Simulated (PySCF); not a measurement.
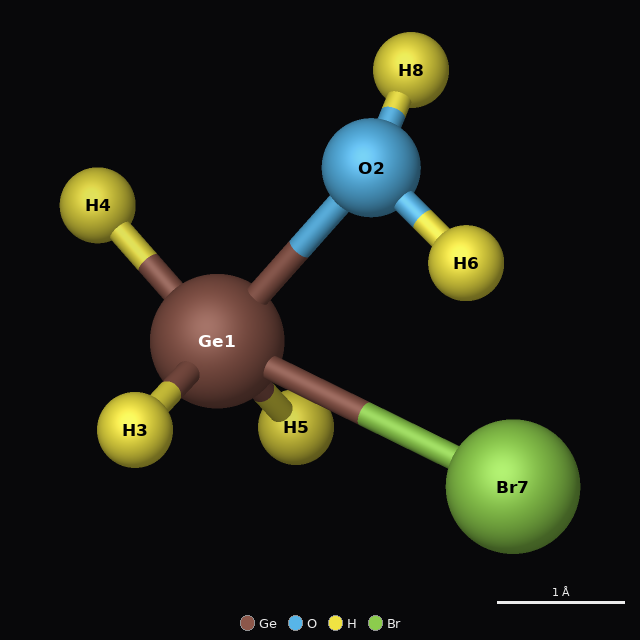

Figure made from data computed with PySCF.

The atoms are numbered. Geometry: start.

Give these bond angles: O2–Ge1–H3, O2–Ge1–H4, O2–Ge1–H5, O2–Ge1–Br7, H3–Ge1–H4, H3–Ge1–H5, H3–Ge1–Br7, H4–Ge1–H5, H4–Ge1–Br7, H5–Ge1–Br7, Ge1–O2–H6, Ge1–O2–H8, H6–O2–H8.

```json
{"angle": "O2–Ge1–H3", "degrees": "107.1"}
{"angle": "O2–Ge1–H4", "degrees": "91.5"}
{"angle": "O2–Ge1–H5", "degrees": "111.3"}
{"angle": "O2–Ge1–Br7", "degrees": "67.2"}
{"angle": "H3–Ge1–H4", "degrees": "108.8"}
{"angle": "H3–Ge1–H5", "degrees": "124.9"}
{"angle": "H3–Ge1–Br7", "degrees": "80.6"}
{"angle": "H4–Ge1–H5", "degrees": "108.1"}
{"angle": "H4–Ge1–Br7", "degrees": "158.6"}
{"angle": "H5–Ge1–Br7", "degrees": "79.6"}
{"angle": "Ge1–O2–H6", "degrees": "93.4"}
{"angle": "Ge1–O2–H8", "degrees": "123.9"}
{"angle": "H6–O2–H8", "degrees": "118.0"}
```

Run time: the PBE0-D4/def2-SVP run behind this (8 atoms in its input) needed 56 s of wall time on 4 threads of Intel Xeon 6975P-C. The host was shared with other jobs, which can slow a run.
